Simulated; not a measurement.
**Al: single-point calculation**

- system: Al (Fm-3m, 1 atom in the cell)
- method: DFT r2SCAN, scalar-relativistic, plane waves, PAW, no spin polarisation

It belongs to a series of runs on one base structure; here: bands on a fine mesh, Fermi surface. Figures and captions count atoms from 1; the log counts them from 0 in places.

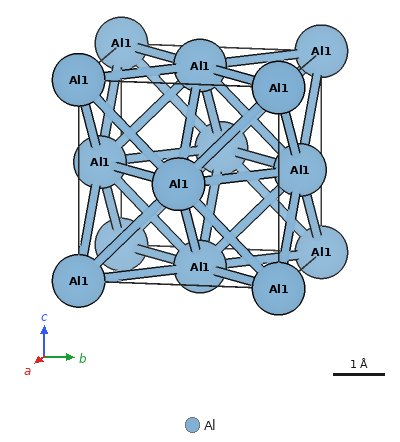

Figure 1. The structure (ball-and-stick view of the cell 4 times as large as that of the calculation, set on its symmetry axes, seen slightly off an axis; atoms are numbered from 1 in the order of the input). An atom can appear more than once, as a periodic image.

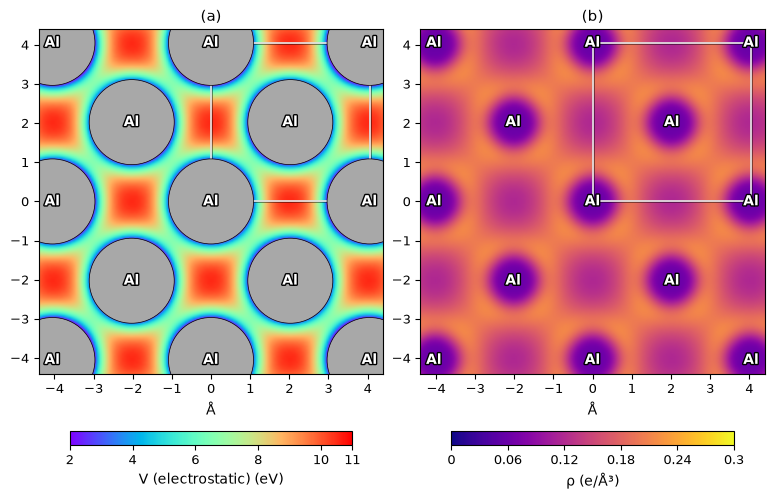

Figure 2. (a) electrostatic potential energy of an electron; (b) valence charge density (pseudo) on the (001) plane of the conventional cell. Grey discs, where drawn, cover atomic cores. The section cuts through Al sites. Al–Al (2.86 Å): ρ is about 0.2 e/Å³ halfway. Away from the nuclei the density in this plane falls to 0.12 e/Å³ at its lowest. Outside the cores the potential energy rises away from the atoms and is highest about 2.0 Å from the nearest atoms; outside the discs it spans about 8 eV, and its zero is arbitrary. In a PAW calculation such maps are meaningful between the atoms, not at the nuclei.

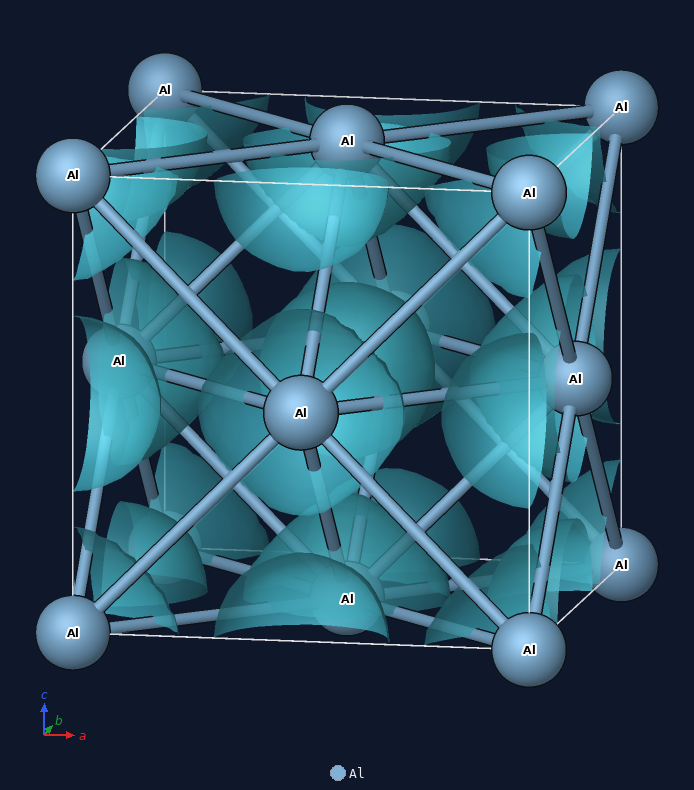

Figure 3. Isosurface of the ELF at 0.45 (cyan), seen slightly off an axis. Only the valence region is drawn (cores and ρ < 0.01 e/Å³ removed). Sticks mark near contacts. The outline is the cell set on symmetry axes. The ELF exceeds this value in one network that runs through the whole crystal, counted in one cell of 4 atoms.  Values along the shortest contacts: Al–Al (2.86 Å): the ELF peaks at about 0.65 between the atoms.

The input that produced these results follows, with the program's output.

### Input
```yaml
crystal:
  lattice:
    - [0.0, 2.0249987299, 2.0249987299]
    - [2.0249987299, 0.0, 2.0249987299]
    - [2.0249987299, 2.0249987299, 0.0]
  atoms:
    - { symbol: Al, position: [0.0, 0.0, 0.0] }
basis:
  ecutwfc: 500
  ecutrho_ratio: 4
kpoints:
  mp_grid: { grid: [14, 14, 14] }
hamiltonian:
  xc: r2scan
scf:
  occupations: { method: gaussian, width: 0.05 }
output:
  forces: true
  stress: true
  eigenvalues: true
  eigenstates:
    nscf_kmesh: { grid: [26, 26, 26] }
    de_dk: true
    e_range: [-2.5, 2.5]
  write_density: true
  write_potential: true
  elf: true
  volumetric_format: npy
```

Run as:
```bash
dft run input.yaml --threads 4 --pin off --max-ram 9216MiB --backend cpu --events-out ev --progress --plain --runs-dir out
```

### The program's output
```
Engine: dft, aarch64-unknown-linux-gnu
Pseudopotentials: kind: paw
Pseudopotential: Al, paw, valence charge 3, recommended cutoff 500 eV (meta_gga), Al.paw
Functional definition: r2SCAN
  parameter k0 = 0.174
  parameter k1 = 0.065
  parameter a1 = 4.9479
  exchange = r2scan_x(k0 = k0, k1 = k1, a1 = a1)
  correlation = r2scan_c
Crystal: 1 atoms, lattice volume = 16.608 Å³
Basis set: ecut = 500 eV, 411 PW (Γ), exchange–correlation on 96×96×96 points (64 copies of the dense FFT grid, shifted against one another)
Bands: 6, of which v1, the nominal top of the filled ones, is band 2 counted from 1 (1 counted from 0)
Symmetry: 48 space group operations
Space group: Fm-3m (ITA 225), of the structure as read, at distance tolerance 2.6e-5 Å
k-points: 104 of 2744
Non-local potential: Al, projectors of the file, l = 0: 2, l = 1: 2, l = 2: 1
PAW form: soft (Blöchl's): semilocal exchange-correlation on the pseudo side does not see the compensation charge
PAW frozen core: Al, regenerated for the run's functional (the file was generated under x = pbe(κ = 0.804, μ = 0.2195149727645171), c = pbe(β = 0.06672455060314922))
PAW one-centre angular grid: Al, 302 points (default); XC on 160 Gauss nodes
Initial density: superposition of atomic densities (neutral atoms: chi_scale 0, normalization atom), corrected by the library's trained network
Initial wavefunctions: pseudopotential atomic-orbital guess
Functional: x = r2scan, c = r2scan; τ floored in thin density (d = 2e-4 eV/Å³)
SCF iter   1: F=—  HF=-540.388514 eV  |F-HF|=—  |Δ(HF+E_count)|=         —  Δρ=3.65e-3  dr2=2.56e-3  dr2_τ=4.18e-3  ethr=1.77e-3  ⟨swp⟩=4.8  Hψ=5545  notcnv=0
preconditioner: auto → none  [metal: Δε(μ)=0.047 eV  Ē_g=14.043 eV  σ=0.050 eV  W_gap=0.42  n_scr=0 (ndim 8)  ℏωp=15.8 eV  f_vac=0.000  D(μ)=0.43/eV (n_scr^D=0)]
SCF iter   2: F=—  HF=-540.396650 eV  |F-HF|=—  |Δ(HF+E_count)|=   8.14e-3  Δρ=2.43e-3  dr2=1.12e-3  dr2_τ=2.85e-6  ethr=8.53e-5  ⟨swp⟩=2.4  Hψ=2030  notcnv=0  defer=55
SCF iter   3: F=—  HF=-540.396595 eV  |F-HF|=—  |Δ(HF+E_count)|=   5.44e-5  Δρ=1.04e-3  dr2=1.92e-4  dr2_τ=5.89e-7  ethr=3.73e-5  ⟨swp⟩=1.1  Hψ=578  notcnv=0  defer=55
SCF iter   4: F=—  HF=-540.396587 eV  |F-HF|=—  |Δ(HF+E_count)|=   8.67e-6  Δρ=3.24e-4  dr2=1.78e-5  dr2_τ=2.38e-8  ethr=6.40e-6  ⟨swp⟩=1.0  Hψ=569  notcnv=0  defer=55
SCF iter   5: F=—  HF=-540.396587 eV  |F-HF|=—  |Δ(HF+E_count)|=   2.76e-7  Δρ=6.00e-5  dr2=6.01e-7  dr2_τ=6.85e-10  ethr=5.95e-7  ⟨swp⟩=1.0  Hψ=569  notcnv=0  defer=55
SCF iter   6: F=—  HF=-540.396587 eV  |F-HF|=—  |Δ(HF+E_count)|=   1.43e-8  Δρ=7.26e-6  dr2=8.92e-9  dr2_τ=1.16e-11  ethr=2.00e-8  ⟨swp⟩=1.0  Hψ=569  notcnv=0  defer=55
SCF iter   7: F=—  HF=-540.396587 eV  |F-HF|=—  |Δ(HF+E_count)|=   1.56e-9  Δρ=9.16e-7  dr2=1.42e-10  dr2_τ=2.29e-13  ethr=2.97e-10  ⟨swp⟩=1.1  Hψ=582  notcnv=0  defer=55
SCF iter   8: F=-540.396587 eV  HF=-540.396587 eV  |F-HF|=1.14e-13  |Δ(HF+E_count)|=  4.27e-11  Δρ=5.30e-9  dr2=2.88e-15  dr2_τ=1.12e-16  ethr=1.00e-12  ⟨swp⟩=6.8  Hψ=2280  notcnv=0
SCF 1 converged in 8 iterations: F = -540.396587 eV  dr2 = 2.88e-15
  greatest PAW one-centre occupation: 0.432 electrons in one spin orbital (limit 2), on the Al atom at site 0 (counted from 0), in its partial waves of l = 0
NSCF: frozen V_eff on 511 k-points
SCF converged after 8 iterations
Free energy (F): -540.396587 eV
Harris-Foulkes:  -540.396587 eV  (|F-HF|=1.14e-13)
Internal energy: -540.396010 eV  (E = F + TS)
E sigma→0 (E₀):  -540.396298 eV
Entropy (-TS):   -0.000577 eV (-0.577 meV/atom)
Fermi energy:    7.883027 eV
--- Per-component energies (eV) ---
  E_band       = 9.642904
  E_kinetic    = 22.875004
  E_local      = 10.201759  (includes V_loc(G=0)·N_el)
  E_nonlocal   = 9.480281
  E_hartree    = 0.112897
  E_xc         = -36.613256
  E_vxc        = -31.021324  (∫ρ·V_xc dr)
  E_paw        = -473.036554  (= ΣΔE_a)
  E_vpaw       = -3.337477  (= ΣTr[D̂ρ^β])
  E_aug_tail   = -0.000001  (compensation charges beyond the density's cutoff)
  E_vtau       = 1.218866  (kinetic-family band-sum trace: ∫τ·v_τ [+ j·A + Jᵃ·Aᵃ] dr)
  E_ewald      = -73.356033
  E_core_change = -0.060108  (= ΣΔE_core)
  E_smearing   = -0.000577  (= −TS)
  E_closure    = 0.000000  (closes the sum)
  Σ components = -540.396587   (vs F -540.396587, Δ=0.00e0)
--- Forces (eV/Å), atoms counted from 1 ---
  atom   1  Al    -0.00000000     0.00000000     0.00000000
  max |Σ_I F_I| component: 1.44e-34 eV/Å
--- Stress (GPa, compression-positive) ---
       -3.820170       0.000000      -0.000000
       -0.000000      -3.820170      -0.000000
       -0.000000      -0.000000      -3.820170
  P = ⅓ Tr σ = -3.8202 GPa (-38.202 kbar)
--- Band table (eV; the first three rows and the last of 104) ---
  k-point 0: bands = ["-3.8851", "21.1547", "21.1547", "21.1547", "23.0554", "23.0554"]
  k-point 1: bands = ["-3.7384", "18.9807", "20.7387", "20.7387", "23.6274", "23.6989"]
  k-point 2: bands = ["-3.2992", "15.9454", "20.1123", "20.1123", "23.4969", "24.8664"]
  k-point 103: bands = ["6.3786", "7.6424", "7.7445", "9.6778", "22.7972", "24.5196"]
--- Fermi surface from the table of eigenstates, both spin states counted (twice the sheets' area in a run without spin) ---
  How far the three rows differ hints at the mesh's error and does not bound it.
  reading                E - E_F (eV)   area (Å⁻²)  resistivity times mean free path along x, y, z (Ω·m²), under one mean free path over the surface
  by tetrahedra                0.0591       54.749  5.5839e-16  5.5839e-16  5.5839e-16
  by the states' slopes  not read: the table lacks a row of a band that the level cuts (widen output.eigenstates.e_range, raise output.eigenstates.top_band)
  on every second point        0.0551       48.783  6.2668e-16  6.2668e-16  6.2668e-16
```

### Results in brief

- outcome: converged
- space group (tolerance 0.01 Å): Fm-3m (225)
- electrons treated: 3
- free energy: −540.3966 eV
- Fermi energy: 7.883 eV
- gap on the k-point mesh: none (metallic)
- pressure: −3.82 GPa
- largest force (length of the vector): under 0.001 eV/Å
- hardware: 4 threads of Arm Neoverse V1, 24 GiB of memory available, shared host
- wall time: 2.2 s (CPU time 7.4 s)
- peak memory: 0.34 GiB
